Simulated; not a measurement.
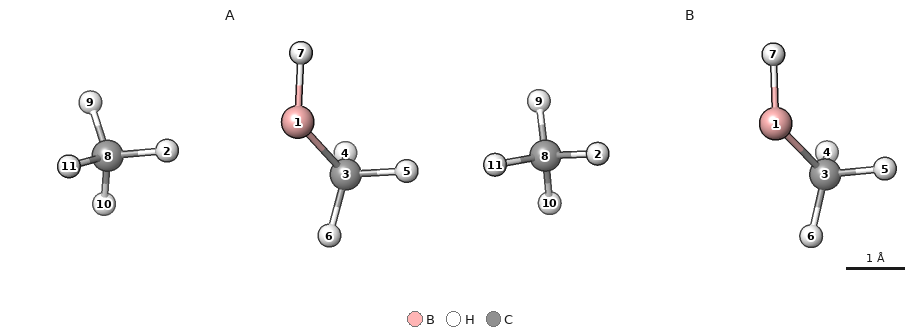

Two geometries of C2H8B (multiplicity 2), drawn at one scale. One is the start of a relaxation, the other its converged end. A ball-and-stick model, seen at a tilt.

Computed with an electronic-structure code, UKS B3LYP/def2-SVP. Settings: collinear spin; force threshold 0.03 eV/Å; at most 50 steps.

**Which one is relaxed?**

Structure B is the relaxed one. The run was meant to prepare an end point of a later path (reaction) calculation, from a guessed geometry; whether the relaxed structure still is that end point isn't judged here. The largest move after the best rigid fit is that of H11, 0.61 Å. Largest moves by element: H 0.61 Å, C 0.39 Å, B 0.32 Å. Some distances before and after: H2–C8 1.109 → 1.100 Å, B1–C3 1.549 → 1.545 Å. Bond angles that change, for instance: B1–C3–H5 107.8° → 105.2°. Over 7 geometry steps the energy falls by 2.54 kJ/mol. The largest force component goes from 0.2 to 0.0099 eV/Å. The run took 17 s on 2 threads of Arm Neoverse V1 (shared host), peak memory 0.18 GiB.

Limits of the set-up: the start holds two separate molecules, 2.4 Å apart at their closest, whose relative position is a soft coordinate and is computed without a dispersion correction.
